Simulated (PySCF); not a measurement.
# H5NSSi: core binding energies at several levels of theory

How much do the core binding energies of H5NSSi (`N[SiH2]S`) depend on the level of theory, and what does each level cost?

Computed with PySCF 2.14.0, with density-fitted response routines of our own, on a single molecule in the gas phase. Atoms are numbered from 0 throughout.

### 1 The molecule as given

8 atoms, charge 0, multiplicity 1; geometry from: GFN2-xTB. The atoms were then displaced at random by about 0.01 Å, so the start is not that level's minimum.

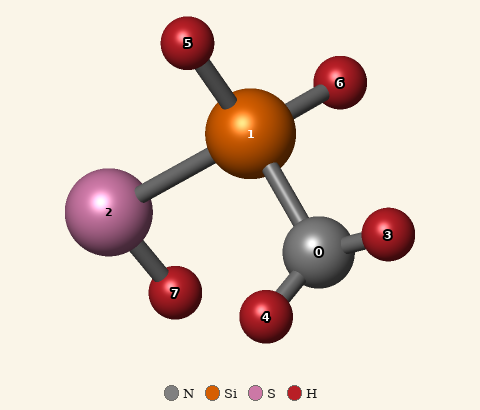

The starting geometry (nitrogen grey, silicon orange, sulfur pink, hydrogen red), atoms numbered.

### 2 Optimising the geometry at PBE0-D3(BJ)/def2-SVP

What the job is given:

```
{"job": {"xc": "PBE0", "basis": "def2-SVP", "d3": "d3bj", "grid": 1, "shake": 0.01, "kind": "geom"}, "charge": 0, "multiplicity": 1}
N     -0.876300    -0.756810     0.338710
Si     0.112190     0.646420     0.232900
S      1.372820     0.299820    -1.470390
H     -1.529280    -0.797060     1.082780
H     -1.284360    -1.133750    -0.519940
H     -0.486020     1.947510    -0.078560
H      0.923960     0.666530     1.453450
H      1.822130    -0.891810    -1.091410
```

Started as:

```bash
OMP_NUM_THREADS=1 python probes_run.py task.json out
```

One launch serves the whole session: the jobs run in the order shown.

Log:

```text
step   0  E = -744.90666629  max force = 0.019273
step   1  E = -744.90965340  max force = 0.006955
step   2  E = -744.91012922  max force = 0.001674
step   3  E = -744.91028622  max force = 0.002381
step   4  E = -744.91041145  max force = 0.002458
step   5  E = -744.91054161  max force = 0.001777
step   6  E = -744.91062405  max force = 0.000529
step   7  E = -744.91065893  max force = 0.000642
step   8  E = -744.91067543  max force = 0.000594
step   9  E = -744.91068397  max force = 0.000437
optimisation converged
```

Wall time 15 s (1 thread of Arm Neoverse V1, shared host); peak memory 0.33 GiB.

The steps of the relaxation:

```tsv
step	energy from step 0 (eV)	largest force component (eV/Å)
0	0.0000	0.9911
1	-0.0813	0.3576
2	-0.0942	0.0861
3	-0.0985	0.1224
4	-0.1019	0.1264
5	-0.1055	0.0914
6	-0.1077	0.0272
7	-0.1086	0.0330
8	-0.1091	0.0305
9	-0.1093	0.0225
```

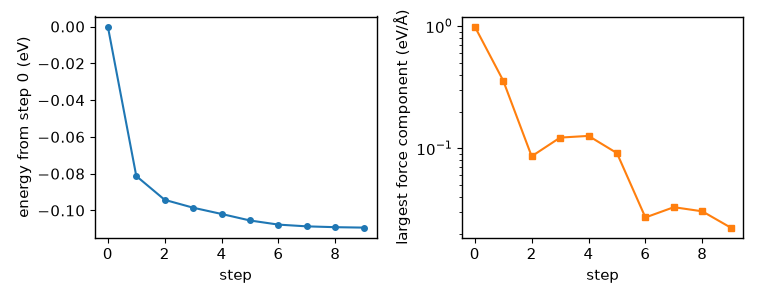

Energy and largest force along the relaxation.

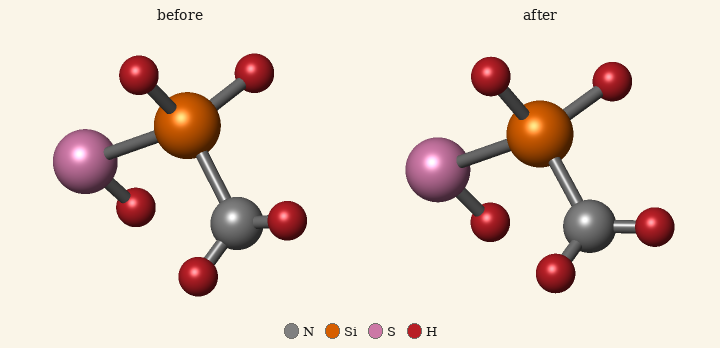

The geometry before (left) and after (right).

Close pairs (by a distance rule), those that changed most:

```tsv
bond	before (Å)	after (Å)	change (Å)
Si1–H5	1.466	1.496	+0.031
Si1–H6	1.466	1.493	+0.027
S2–H7	1.329	1.352	+0.023
N0–H3	0.991	1.012	+0.022
N0–H4	1.023	1.013	-0.010
N0–Si1	1.720	1.719	-0.001
Si1–S2	2.147	2.147	-0.000
```

The next job starts from the end point, and lists it.

```tsv
at the end point	value
point group (found at 0.08 Å tolerance)	C1
rotational constants (GHz, main isotopes)	16.911, 3.794, 3.293
dipole moment (D)	2.49
```

### 3 Core holes by ΔSCF: SCAN, X2C

What the job is given:

```
{"job": {"kind": "xps"}, "charge": 0, "multiplicity": 1}
N     -0.988201    -0.646992     0.320317
Si     0.181129     0.604013     0.168609
S      1.442376     0.259792    -1.534343
H     -1.302691    -0.968983     1.227106
H     -1.640818    -0.870721    -0.421083
H     -0.328976     1.982374    -0.111569
H      0.919273     0.618172     1.466115
H      1.774533    -0.997991    -1.167274
```

With the program's defaults for keys left out, this is: delta-SCF UKS SCAN, pcX-2 on the ionised atom, pcseg-1 elsewhere, spin-free X2C.

Log:

```text
ground state, core basis on atom 0 (N), 106 functions
  cycle   1  E = -746.97028594  |g| = 5.05e-01
  cycle   2  E = -746.88001245  |g| = 8.09e-01
  cycle   3  E = -747.02707741  |g| = 8.20e-02
  cycle   4  E = -747.02862523  |g| = 3.42e-02
  cycle   5  E = -747.02898674  |g| = 6.75e-03
  cycle   6  E = -747.02899724  |g| = 2.55e-03
  cycle   7  E = -747.02899880  |g| = 9.18e-04
  cycle   8  E = -747.02899823  |g| = 1.15e-04
  E(ground) = -747.07562560 Eh
hole in N 1s of atom 0
  cycle   1  E = -731.44983477  |g| = 1.86e+00
  cycle   2  E = -730.38455427  |g| = 2.19e+00
  cycle   3  E = -732.00591087  |g| = 4.97e-01
  cycle   4  E = -732.07079176  |g| = 3.28e-01
  cycle   5  E = -732.14567698  |g| = 7.14e-02
  cycle   6  E = -732.14838427  |g| = 1.62e-02
  cycle   7  E = -732.14856337  |g| = 6.31e-03
  cycle   8  E = -732.14859018  |g| = 1.37e-03
  cycle   9  E = -732.14859343  |g| = 6.81e-04
  cycle  10  E = -732.14859252  |g| = 1.70e-04
  E(ion) = -732.19456431 Eh   <S^2> = 0.7645   hole on atom = 1.000   binding energy = 404.934 eV
ground state, core basis on atom 1 (Si), 117 functions
  cycle   1  E = -747.11359066  |g| = 2.89e-01
  cycle   2  E = -747.11357097  |g| = 4.84e-02
  cycle   3  E = -747.11339070  |g| = 4.63e-02
  cycle   4  E = -747.11385269  |g| = 1.13e-02
  cycle   5  E = -747.11388344  |g| = 1.80e-03
  cycle   6  E = -747.11388578  |g| = 2.26e-04
  E(ground) = -747.12113871 Eh
hole in Si 1s of atom 1
  cycle   1  E = -678.16254411  |g| = 4.35e+00
  cycle   2  E = -677.94057596  |g| = 2.28e+00
  cycle   3  E = -678.55489169  |g| = 9.74e-01
  cycle   4  E = -679.14172436  |g| = 3.37e-01
  cycle   5  E = -679.21336977  |g| = 7.72e-02
  cycle   6  E = -679.21640923  |g| = 3.99e-02
  cycle   7  E = -679.21731997  |g| = 1.85e-02
  cycle   8  E = -679.21748037  |g| = 4.55e-03
  cycle   9  E = -679.21748973  |g| = 1.32e-03
  cycle  10  E = -679.21749227  |g| = 4.01e-04
  E(ion) = -679.23368150 Eh   <S^2> = 0.7524   hole on atom = 1.000   binding energy = 1847.312 eV
hole in Si 2p of atom 1
  cycle   1  E = -742.82643448  |g| = 1.24e+00
  cycle   2  E = -742.47130203  |g| = 1.27e+00
  cycle   3  E = -743.03519292  |g| = 4.01e-01
  cycle   4  E = -743.14234100  |g| = 1.02e-01
  cycle   5  E = -743.14860501  |g| = 3.43e-02
  cycle   6  E = -743.14926048  |g| = 1.47e-02
  cycle   7  E = -743.14936491  |g| = 5.70e-03
  cycle   8  E = -743.14938082  |g| = 1.37e-03
  cycle   9  E = -743.14938246  |g| = 3.64e-04
  E(ion) = -743.16881064 Eh   <S^2> = 0.7518   hole on atom = 1.003   binding energy = 107.548 eV
  2p3/2 = 107.365 eV   2p1/2 = 107.990 eV
ground state, core basis on atom 2 (S), 117 functions
  cycle   1  E = -747.15964212  |g| = 4.06e-01
  cycle   2  E = -747.15954256  |g| = 4.44e-02
  cycle   3  E = -747.15911008  |g| = 5.80e-02
  cycle   4  E = -747.16015689  |g| = 6.06e-03
  cycle   5  E = -747.16016113  |g| = 3.02e-03
  cycle   6  E = -747.16015938  |g| = 3.69e-04
  E(ground) = -747.19463039 Eh
hole in S 1s of atom 2
  cycle   1  E = -654.92973823  |g| = 5.08e+00
  cycle   2  E = -653.53677266  |g| = 2.49e+00
  cycle   3  E = -645.92772436  |g| = 3.02e+00
  cycle   4  E = -656.07785242  |g| = 3.68e-01
  cycle   5  E = -656.12006833  |g| = 1.87e-01
  cycle   6  E = -656.13786017  |g| = 8.43e-02
  cycle   7  E = -656.14101482  |g| = 2.11e-02
  cycle   8  E = -656.14120654  |g| = 8.58e-03
  cycle   9  E = -656.14124888  |g| = 2.31e-03
  cycle  10  E = -656.14125099  |g| = 3.80e-04
  E(ion) = -656.16749126 Eh   <S^2> = 0.7514   hole on atom = 1.000   binding energy = 2476.975 eV
hole in S 2p of atom 2
  cycle   1  E = -740.48818375  |g| = 1.52e+00
  cycle   2  E = -738.75239752  |g| = 1.72e+00
  cycle   3  E = -740.30774293  |g| = 1.07e+00
  cycle   4  E = -740.87513122  |g| = 2.62e-01
  cycle   5  E = -740.92183779  |g| = 8.84e-02
  cycle   6  E = -740.92546492  |g| = 2.23e-02
  cycle   7  E = -740.92573426  |g| = 6.06e-03
  cycle   8  E = -740.92575037  |g| = 2.30e-03
  cycle   9  E = -740.92575370  |g| = 6.53e-04
  cycle  10  E = -740.92575350  |g| = 2.39e-04
  E(ion) = -740.96712291 Eh   <S^2> = 0.7530   hole on atom = 1.001   binding energy = 169.459 eV
  2p3/2 = 169.191 eV   2p1/2 = 170.434 eV
```

Wall time 13 s (1 thread of Arm Neoverse V1, shared host); peak memory 0.4 GiB.

Binding energies by hole, beside the orbital energy of the ground state; the difference holds orbital relaxation and, for a density functional, its self-interaction error:

```tsv
hole	stands for	environment	ΔSCF (eV; 2p as the shell's mean)	−ε (eV)	⟨S²⟩
N1s on N0	N0	nitrogen bonded to Si, 2 H	404.93	385.8	0.765
Si1s on Si1	Si1	silicon bonded to N, S, 2 H	1847.31	1794.1	0.752
Si2p on Si1	Si1	silicon bonded to N, S, 2 H	107.57	96.8	0.752
S1s on S2	S2	sulfur bonded to Si, H	2476.97	2414.7	0.751
S2p on S2	S2	sulfur bonded to Si, H	169.60	157.9	0.753
```

With the spin-orbit splitting: Si1 2p3/2 107.36, 2p1/2 107.99 eV; S2 2p3/2 169.19, 2p1/2 170.43 eV. The table gives each 2p level as the mean over the whole 2p shell (two parts 2p3/2, one part 2p1/2), which differs a little from the single hole in the log.

### 4 X-ray photoelectron lines: B3LYP, X2C

The job, as its differences from that of step 3:

```diff
@@ -1,2 +1,2 @@
-{"job": {"kind": "xps"}, "charge": 0, "multiplicity": 1}
+{"job": {"kind": "xps", "xc": "B3LYP"}, "charge": 0, "multiplicity": 1}
 N     -0.988201    -0.646992     0.320317
```

Method: delta-SCF UKS B3LYP, pcX-2 on the ionised atom, pcseg-1 elsewhere, spin-free X2C.

Log:

```text
ground state, core basis on atom 0 (N), 106 functions
  cycle   1  E = -747.03204206  |g| = 4.76e-01
  cycle   2  E = -746.97762191  |g| = 6.95e-01
  cycle   3  E = -747.08309206  |g| = 6.37e-02
  cycle   4  E = -747.08409854  |g| = 2.42e-02
  cycle   5  E = -747.08428948  |g| = 3.30e-03
  cycle   6  E = -747.08429308  |g| = 7.75e-04
  cycle   7  E = -747.08429356  |g| = 1.90e-04
  E(ground) = -747.08419916 Eh
hole in N 1s of atom 0
  cycle   1  E = -731.51522214  |g| = 1.87e+00
  cycle   2  E = -730.98841135  |g| = 1.99e+00
  cycle   3  E = -732.16056568  |g| = 3.20e-01
  cycle   4  E = -732.19101900  |g| = 1.46e-01
  cycle   5  E = -732.20580326  |g| = 2.79e-02
  cycle   6  E = -732.20628359  |g| = 3.45e-03
  cycle   7  E = -732.20629150  |g| = 1.49e-03
  cycle   8  E = -732.20629265  |g| = 4.62e-04
  E(ion) = -732.20623627 Eh   <S^2> = 0.7583   hole on atom = 1.000   binding energy = 404.850 eV
ground state, core basis on atom 1 (Si), 117 functions
  cycle   1  E = -747.14246954  |g| = 1.67e-01
  cycle   2  E = -747.14255677  |g| = 4.35e-02
  cycle   3  E = -747.14265369  |g| = 2.57e-02
  cycle   4  E = -747.14278643  |g| = 4.49e-03
  cycle   5  E = -747.14279410  |g| = 4.37e-04
  E(ground) = -747.14274960 Eh
hole in Si 1s of atom 1
  cycle   1  E = -678.22967044  |g| = 4.39e+00
  cycle   2  E = -678.31288203  |g| = 2.13e+00
  cycle   3  E = -678.90147074  |g| = 7.99e-01
  cycle   4  E = -679.25040783  |g| = 2.87e-01
  cycle   5  E = -679.30306333  |g| = 4.73e-02
  cycle   6  E = -679.30425658  |g| = 1.71e-02
  cycle   7  E = -679.30441501  |g| = 4.69e-03
  cycle   8  E = -679.30442533  |g| = 1.67e-03
  cycle   9  E = -679.30442694  |g| = 3.47e-04
  E(ion) = -679.30439605 Eh   <S^2> = 0.7518   hole on atom = 1.000   binding energy = 1845.976 eV
hole in Si 2p of atom 1
  cycle   1  E = -742.86107314  |g| = 1.23e+00
  cycle   2  E = -742.69948241  |g| = 1.14e+00
  cycle   3  E = -743.13296244  |g| = 2.87e-01
  cycle   4  E = -743.18578278  |g| = 7.12e-02
  cycle   5  E = -743.18882608  |g| = 2.02e-02
  cycle   6  E = -743.18904866  |g| = 5.09e-03
  cycle   7  E = -743.18906002  |g| = 1.80e-03
  cycle   8  E = -743.18906152  |g| = 4.89e-04
  E(ion) = -743.18899826 Eh   <S^2> = 0.7526   hole on atom = 1.002   binding energy = 107.587 eV
  2p3/2 = 107.349 eV   2p1/2 = 107.969 eV
ground state, core basis on atom 2 (S), 117 functions
  cycle   1  E = -747.20420587  |g| = 2.23e-01
  cycle   2  E = -747.20435390  |g| = 3.81e-02
  cycle   3  E = -747.20440741  |g| = 2.39e-02
  cycle   4  E = -747.20451766  |g| = 7.06e-03
  cycle   5  E = -747.20452756  |g| = 1.63e-03
  cycle   6  E = -747.20452866  |g| = 1.42e-04
  E(ground) = -747.20449950 Eh
hole in S 1s of atom 2
  cycle   1  E = -655.05654846  |g| = 5.14e+00
  cycle   2  E = -654.07562567  |g| = 2.50e+00
  cycle   3  E = -652.04926137  |g| = 2.31e+00
  cycle   4  E = -656.23821053  |g| = 1.57e-01
  cycle   5  E = -656.24501907  |g| = 1.40e-01
  cycle   6  E = -656.25441712  |g| = 3.40e-02
  cycle   7  E = -656.25489057  |g| = 7.22e-03
  cycle   8  E = -656.25491884  |g| = 2.97e-03
  cycle   9  E = -656.25492351  |g| = 5.09e-04
  cycle  10  E = -656.25492305  |g| = 1.71e-04
  E(ion) = -656.25490467 Eh   <S^2> = 0.7515   hole on atom = 1.000   binding energy = 2474.865 eV
hole in S 2p of atom 2
  cycle   1  E = -740.56170057  |g| = 1.52e+00
  cycle   2  E = -740.61227613  |g| = 1.15e+00
  cycle   3  E = -740.96897077  |g| = 1.85e-01
  cycle   4  E = -740.97920681  |g| = 1.27e-01
  cycle   5  E = -740.98611879  |g| = 2.82e-02
  cycle   6  E = -740.98650821  |g| = 3.86e-03
  cycle   7  E = -740.98651552  |g| = 6.20e-04
  cycle   8  E = -740.98651629  |g| = 1.09e-04
  E(ion) = -740.98652606 Eh   <S^2> = 0.7518   hole on atom = 1.001   binding energy = 169.200 eV
  2p3/2 = 168.890 eV   2p1/2 = 170.118 eV
```

Wall time 13 s (1 thread of Arm Neoverse V1, shared host); peak memory 0.43 GiB.

The holes in one table. −ε is the ground-state orbital energy:

```tsv
hole	stands for	environment	ΔSCF (eV; 2p as the shell's mean)	−ε (eV)	⟨S²⟩
N1s on N0	N0	nitrogen bonded to Si, 2 H	404.85	389.5	0.758
Si1s on Si1	Si1	silicon bonded to N, S, 2 H	1845.98	1803.6	0.752
Si2p on Si1	Si1	silicon bonded to N, S, 2 H	107.56	99.4	0.753
S1s on S2	S2	sulfur bonded to Si, H	2474.86	2424.9	0.751
S2p on S2	S2	sulfur bonded to Si, H	169.30	160.1	0.752
```

With the spin-orbit splitting: Si1 2p3/2 107.35, 2p1/2 107.97 eV; S2 2p3/2 168.89, 2p1/2 170.12 eV. The table gives each 2p level as the mean over the whole 2p shell (two parts 2p3/2, one part 2p1/2), which differs a little from the single hole in the log.

### 5 Core-electron binding energies: PBE0, X2C

The job, as its differences from that of step 4:

```diff
@@ -1,2 +1,2 @@
-{"job": {"kind": "xps", "xc": "B3LYP"}, "charge": 0, "multiplicity": 1}
+{"job": {"kind": "xps", "xc": "PBE0"}, "charge": 0, "multiplicity": 1}
 N     -0.988201    -0.646992     0.320317
```

Level: delta-SCF UKS PBE0, pcX-2 on the ionised atom, pcseg-1 elsewhere, spin-free X2C.

Log:

```text
ground state, core basis on atom 0 (N), 106 functions
  cycle   1  E = -746.66709615  |g| = 4.19e-01
  cycle   2  E = -746.64174175  |g| = 5.52e-01
  cycle   3  E = -746.70821687  |g| = 5.12e-02
  cycle   4  E = -746.70884593  |g| = 1.96e-02
  cycle   5  E = -746.70897071  |g| = 2.71e-03
  cycle   6  E = -746.70897147  |g| = 6.20e-04
  cycle   7  E = -746.70897270  |g| = 1.68e-04
  E(ground) = -746.70881841 Eh
hole in N 1s of atom 0
  cycle   1  E = -731.15511008  |g| = 1.87e+00
  cycle   2  E = -730.81091235  |g| = 1.85e+00
  cycle   3  E = -731.81491787  |g| = 2.84e-01
  cycle   4  E = -731.84073376  |g| = 1.04e-01
  cycle   5  E = -731.84803657  |g| = 2.17e-02
  cycle   6  E = -731.84833493  |g| = 2.75e-03
  cycle   7  E = -731.84834104  |g| = 1.19e-03
  cycle   8  E = -731.84834278  |g| = 4.50e-04
  E(ion) = -731.84821950 Eh   <S^2> = 0.7601   hole on atom = 1.000   binding energy = 404.377 eV
ground state, core basis on atom 1 (Si), 117 functions
  cycle   1  E = -746.76684641  |g| = 2.10e-01
  cycle   2  E = -746.76690651  |g| = 3.51e-02
  cycle   3  E = -746.76691566  |g| = 2.89e-02
  cycle   4  E = -746.76708507  |g| = 5.26e-03
  cycle   5  E = -746.76709084  |g| = 8.90e-04
  cycle   6  E = -746.76709245  |g| = 8.39e-05
  E(ground) = -746.76698026 Eh
hole in Si 1s of atom 1
  cycle   1  E = -677.88530139  |g| = 4.38e+00
  cycle   2  E = -678.13524452  |g| = 1.98e+00
  cycle   3  E = -678.65284896  |g| = 7.04e-01
  cycle   4  E = -678.92209178  |g| = 2.39e-01
  cycle   5  E = -678.95887140  |g| = 3.52e-02
  cycle   6  E = -678.95950612  |g| = 1.30e-02
  cycle   7  E = -678.95958806  |g| = 4.13e-03
  cycle   8  E = -678.95959631  |g| = 1.10e-03
  cycle   9  E = -678.95959736  |g| = 2.64e-04
  E(ion) = -678.95949840 Eh   <S^2> = 0.7519   hole on atom = 1.000   binding energy = 1845.136 eV
hole in Si 2p of atom 1
  cycle   1  E = -742.49863632  |g| = 1.23e+00
  cycle   2  E = -742.41767057  |g| = 1.04e+00
  cycle   3  E = -742.78069902  |g| = 2.58e-01
  cycle   4  E = -742.82328191  |g| = 5.89e-02
  cycle   5  E = -742.82536825  |g| = 1.63e-02
  cycle   6  E = -742.82550650  |g| = 4.39e-03
  cycle   7  E = -742.82551495  |g| = 1.47e-03
  cycle   8  E = -742.82551641  |g| = 4.53e-04
  E(ion) = -742.82538108 Eh   <S^2> = 0.7532   hole on atom = 1.002   binding energy = 107.256 eV
  2p3/2 = 107.021 eV   2p1/2 = 107.638 eV
ground state, core basis on atom 2 (S), 117 functions
  cycle   1  E = -746.82986345  |g| = 2.77e-01
  cycle   2  E = -746.82997806  |g| = 2.80e-02
  cycle   3  E = -746.82999839  |g| = 1.89e-02
  cycle   4  E = -746.83006395  |g| = 5.41e-03
  cycle   5  E = -746.83006944  |g| = 1.00e-03
  cycle   6  E = -746.83007006  |g| = 8.69e-05
  E(ground) = -746.83005439 Eh
hole in S 1s of atom 2
  cycle   1  E = -654.70506989  |g| = 5.13e+00
  cycle   2  E = -655.28901505  |g| = 1.97e+00
  cycle   3  E = -655.75833928  |g| = 5.78e-01
  cycle   4  E = -655.88012712  |g| = 2.20e-01
  cycle   5  E = -655.90105417  |g| = 8.20e-02
  cycle   6  E = -655.90396066  |g| = 8.30e-03
  cycle   7  E = -655.90399424  |g| = 3.53e-03
  cycle   8  E = -655.90399940  |g| = 2.43e-04
  E(ion) = -655.90397087 Eh   <S^2> = 0.7515   hole on atom = 1.000   binding energy = 2474.225 eV
hole in S 2p of atom 2
  cycle   1  E = -740.19407381  |g| = 1.51e+00
  cycle   2  E = -740.30828357  |g| = 1.06e+00
  cycle   3  E = -740.60701644  |g| = 1.52e-01
  cycle   4  E = -740.61424101  |g| = 1.02e-01
  cycle   5  E = -740.61878867  |g| = 2.20e-02
  cycle   6  E = -740.61902370  |g| = 3.11e-03
  cycle   7  E = -740.61902779  |g| = 5.93e-04
  cycle   8  E = -740.61902888  |g| = 1.01e-04
  E(ion) = -740.61902247 Eh   <S^2> = 0.7521   hole on atom = 1.001   binding energy = 169.011 eV
  2p3/2 = 168.699 eV   2p1/2 = 169.923 eV
```

Wall time 13 s (1 thread of Arm Neoverse V1, shared host); peak memory 0.43 GiB.

Binding energies by hole, beside the orbital energy of the ground state; the difference holds orbital relaxation and, for a density functional, its self-interaction error:

```tsv
hole	stands for	environment	ΔSCF (eV; 2p as the shell's mean)	−ε (eV)	⟨S²⟩
N1s on N0	N0	nitrogen bonded to Si, 2 H	404.38	391.4	0.760
Si1s on Si1	Si1	silicon bonded to N, S, 2 H	1845.14	1807.3	0.752
Si2p on Si1	Si1	silicon bonded to N, S, 2 H	107.23	100.1	0.753
S1s on S2	S2	sulfur bonded to Si, H	2474.22	2429.5	0.752
S2p on S2	S2	sulfur bonded to Si, H	169.11	161.3	0.752
```

With the spin-orbit splitting: Si1 2p3/2 107.02, 2p1/2 107.64 eV; S2 2p3/2 168.70, 2p1/2 169.92 eV. The table gives each 2p level as the mean over the whole 2p shell (two parts 2p3/2, one part 2p1/2), which differs a little from the single hole in the log.

(Part 1 of 3 ends here.)
